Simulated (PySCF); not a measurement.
# C₂H₆F₂GeO: core binding energies at several levels of theory, part 3 of 3

PySCF 2.14.0. Atoms count from 0.

### Step 10. X-ray photoelectron lines: SCAN, non-relativistic

What the job is given:

```
{"job": {"kind": "xps", "x2c": false}, "charge": 0, "multiplicity": 1}
O      1.209091     0.420707    -1.071031
C      1.226680     0.148093     0.314615
C      0.052565    -0.773478     0.571115
Ge    -1.457227    -0.019718    -0.385135
F     -2.909690    -0.587399     0.386124
F     -1.460571     1.685221    -0.039812
H      1.737301     1.204252    -1.252736
H      2.181071    -0.319687     0.623883
H      1.098330     1.074017     0.903354
H     -0.200490    -0.858832     1.638114
H      0.242669    -1.786243     0.182365
H     -1.680293    -0.213331    -1.882747
```

Level: delta-SCF UKS SCAN, pcX-2 on the ionised atom, pcseg-1 elsewhere, non-relativistic.

Output:

```text
ground state, core basis on atom 0 (O), 158 functions
  cycle   1  E = -2431.21680465  |g| = 1.03e+00
  cycle   2  E = -2430.75731843  |g| = 1.93e+00
  cycle   3  E = -2431.39752532  |g| = 1.64e-01
  cycle   4  E = -2431.40189906  |g| = 8.17e-02
  cycle   5  E = -2431.40342686  |g| = 1.79e-02
  cycle   6  E = -2431.40346969  |g| = 9.74e-03
  cycle   7  E = -2431.40349000  |g| = 2.35e-03
  cycle   8  E = -2431.40349064  |g| = 6.02e-04
  cycle   9  E = -2431.40348933  |g| = 2.45e-04
  E(ground) = -2431.52870208 Eh
hole in O 1s of atom 0
  cycle   1  E = -2410.78914976  |g| = 2.21e+00
  cycle   2  E = -2409.41839395  |g| = 2.51e+00
  cycle   3  E = -2411.31043441  |g| = 8.59e-01
  cycle   4  E = -2411.49949513  |g| = 5.41e-01
  cycle   5  E = -2411.58652186  |g| = 1.33e-01
  cycle   6  E = -2411.59192605  |g| = 5.61e-02
  cycle   7  E = -2411.59306087  |g| = 1.84e-02
  cycle   8  E = -2411.59316220  |g| = 8.15e-03
  cycle   9  E = -2411.59318950  |g| = 2.39e-03
  cycle  10  E = -2411.59319024  |g| = 9.45e-04
  cycle  11  E = -2411.59319094  |g| = 3.09e-04
  E(ion) = -2411.71979141 Eh   <S^2> = 0.7621   hole on atom = 1.000   binding energy = 539.028 eV
ground state, core basis on atom 1 (C), 158 functions
  cycle   1  E = -2431.37873319  |g| = 5.08e-02
  cycle   2  E = -2431.37828646  |g| = 6.06e-02
  cycle   3  E = -2431.37890778  |g| = 1.60e-02
  cycle   4  E = -2431.37895155  |g| = 2.03e-03
  cycle   5  E = -2431.37895299  |g| = 5.40e-04
  cycle   6  E = -2431.37895354  |g| = 1.42e-04
  E(ground) = -2431.50563621 Eh
hole in C 1s of atom 1
  cycle   1  E = -2420.06718740  |g| = 1.50e+00
  cycle   2  E = -2417.89950833  |g| = 2.49e+00
  cycle   3  E = -2420.38861128  |g| = 7.73e-01
  cycle   4  E = -2420.55366758  |g| = 4.45e-01
  cycle   5  E = -2420.61709854  |g| = 1.02e-01
  cycle   6  E = -2420.62043680  |g| = 4.08e-02
  cycle   7  E = -2420.62093410  |g| = 1.77e-02
  cycle   8  E = -2420.62106264  |g| = 5.46e-03
  cycle   9  E = -2420.62108285  |g| = 3.19e-03
  cycle  10  E = -2420.62108811  |g| = 2.21e-03
  cycle  11  E = -2420.62109106  |g| = 6.52e-04
  cycle  12  E = -2420.62109109  |g| = 1.77e-04
  E(ion) = -2420.74721592 Eh   <S^2> = 0.7727   hole on atom = 1.000   binding energy = 292.752 eV
ground state, core basis on atom 2 (C), 158 functions
  cycle   1  E = -2431.37780803  |g| = 4.17e-02
  cycle   2  E = -2431.37777767  |g| = 2.28e-02
  cycle   3  E = -2431.37783600  |g| = 1.69e-02
  cycle   4  E = -2431.37789289  |g| = 3.52e-03
  cycle   5  E = -2431.37789324  |g| = 8.94e-04
  cycle   6  E = -2431.37789769  |g| = 2.20e-04
  E(ground) = -2431.50530328 Eh
hole in C 1s of atom 2
  cycle   1  E = -2420.11337030  |g| = 1.51e+00
  cycle   2  E = -2419.32278829  |g| = 1.90e+00
  cycle   3  E = -2420.62170056  |g| = 4.12e-01
  cycle   4  E = -2420.65329457  |g| = 3.20e-01
  cycle   5  E = -2420.68613558  |g| = 6.03e-02
  cycle   6  E = -2420.68727153  |g| = 2.09e-02
  cycle   7  E = -2420.68739930  |g| = 1.06e-02
  cycle   8  E = -2420.68744353  |g| = 2.35e-03
  cycle   9  E = -2420.68744512  |g| = 1.64e-03
  cycle  10  E = -2420.68744680  |g| = 8.63e-04
  cycle  11  E = -2420.68744826  |g| = 2.85e-04
  E(ion) = -2420.81422464 Eh   <S^2> = 0.7690   hole on atom = 1.000   binding energy = 290.919 eV
ground state, core basis on atom 4 (F), 158 functions
  cycle   1  E = -2431.41485226  |g| = 7.09e-02
  cycle   2  E = -2431.41402975  |g| = 9.07e-02
  cycle   3  E = -2431.41507319  |g| = 2.84e-02
  cycle   4  E = -2431.41517828  |g| = 4.93e-03
  cycle   5  E = -2431.41518294  |g| = 1.66e-03
  cycle   6  E = -2431.41518596  |g| = 3.36e-04
  E(ground) = -2431.54545109 Eh
hole in F 1s of atom 4
  cycle   1  E = -2405.12513835  |g| = 2.58e+00
  cycle   2  E = -2405.09935173  |g| = 2.13e+00
  cycle   3  E = -2405.98660244  |g| = 3.56e-01
  cycle   4  E = -2405.97343435  |g| = 3.87e-01
  cycle   5  E = -2406.02601298  |g| = 5.60e-02
  cycle   6  E = -2406.02680724  |g| = 3.11e-02
  cycle   7  E = -2406.02729739  |g| = 4.34e-03
  cycle   8  E = -2406.02730819  |g| = 1.55e-03
  cycle   9  E = -2406.02730975  |g| = 7.10e-04
  cycle  10  E = -2406.02730864  |g| = 2.84e-04
  E(ion) = -2406.16570139 Eh   <S^2> = 0.7569   hole on atom = 1.000   binding energy = 690.618 eV
```

It took 32 s on 1 thread of Arm Neoverse V1, shared host; peak memory 0.56 GiB.

The holes in one table. −ε is the ground-state orbital energy:

| hole | stands for | environment | ΔSCF (eV) | −ε (eV) | ⟨S²⟩ |
| --- | --- | --- | --- | --- | --- |
| O1s on O0 | O0 | alcohol oxygen | 539.03 | 517.0 | 0.762 |
| C1s on C1 | C1 | sp3 CH2 bonded to O | 292.75 | 275.5 | 0.773 |
| C1s on C2 | C2 | sp3 CH2 bonded to Ge | 290.92 | 274.2 | 0.769 |
| F1s on F4 | F4, F5 | fluorine bonded to Ge | 690.62 | 665.0 | 0.757 |

Each hole run stands for the others of its class of like atoms.

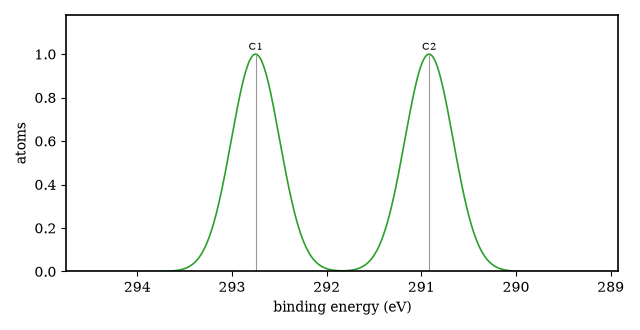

The C1s photoelectron lines, weighted by the number of atoms. Lines are broadened to a width of 0.60 eV (Gaussian).

### Step 11. Results

This closing draws on all 3 parts.

| quantity | value |
| --- | --- |
| point group | C1 |
| rotational constants (main isotopes) | 4.45, 1.67, 1.46 GHz |
| C1s binding energies, SCAN/pcX-2 | C1 292.85, C2 291.05 eV |
| O1s binding energies, SCAN/pcX-2 | O0 539.40 eV |
| F1s binding energies, SCAN/pcX-2 | F4 691.22 eV |
| C1s binding energies, B3LYP/pcX-2 | C1 292.92, C2 291.11 eV |
| O1s binding energies, B3LYP/pcX-2 | O0 539.23 eV |
| F1s binding energies, B3LYP/pcX-2 | F4 690.93 eV |
| C1s binding energies, PBE0/pcX-2 | C1 292.37, C2 290.61 eV |
| O1s binding energies, PBE0/pcX-2 | O0 538.73 eV |
| F1s binding energies, PBE0/pcX-2 | F4 690.32 eV |
| C1s binding energies, PBE/pcX-2 | C1 291.90, C2 290.16 eV |
| O1s binding energies, PBE/pcX-2 | O0 538.41 eV |
| F1s binding energies, PBE/pcX-2 | F4 690.04 eV |
| C1s binding energies, HF/pcX-2 | C1 292.88, C2 290.97 eV |
| O1s binding energies, HF/pcX-2 | O0 538.86 eV |
| F1s binding energies, HF/pcX-2 | F4 690.46 eV |
| C1s binding energies, SCAN/pcX-1 | C1 292.86, C2 291.06 eV |
| O1s binding energies, SCAN/pcX-1 | O0 539.43 eV |
| F1s binding energies, SCAN/pcX-1 | F4 691.41 eV |
| C1s binding energies, SCAN/def2-TZVP | C1 293.23, C2 291.49 eV |
| O1s binding energies, SCAN/def2-TZVP | O0 540.03 eV |
| F1s binding energies, SCAN/def2-TZVP | F4 691.99 eV |
| C1s binding energies, SCAN/pcX-2, non-relativistic | C1 292.75, C2 290.92 eV |
| O1s binding energies, SCAN/pcX-2, non-relativistic | O0 539.03 eV |
| F1s binding energies, SCAN/pcX-2, non-relativistic | F4 690.62 eV |

**Reading.** Single values in the summary come from the first sound run of each kind (SCAN/pcX-2), which need not be the best level. The start of the PBE0/def2-SVP relaxation was shaken at random by about 0.01 Å, so part of the energy gained, and of the first lengths quoted, undoes that. Relaxing lowered the energy by 0.155 eV in 12 steps; the close pair that moved most is Ge3–F4, from 1.788 to 1.740 Å. At SCAN/pcX-2: The C1s levels kept as sound span 1.81 eV, from C2 (sp3 CH2 bonded to Ge) up to C1 (sp3 CH2 bonded to O). At B3LYP/pcX-2: C1 (sp3 CH2 bonded to O) binds its C1s electron 1.81 eV more tightly than C2 (sp3 CH2 bonded to Ge). At HF/pcX-2: The C1s levels kept as sound span 1.91 eV, from C2 (sp3 CH2 bonded to Ge) up to C1 (sp3 CH2 bonded to O). At SCAN/def2-TZVP: C1 (sp3 CH2 bonded to O) binds its C1s electron 1.74 eV more tightly than C2 (sp3 CH2 bonded to Ge). At SCAN/pcX-2, non-relativistic: The C1s levels kept as sound span 1.83 eV, from C2 (sp3 CH2 bonded to Ge) up to C1 (sp3 CH2 bonded to O).
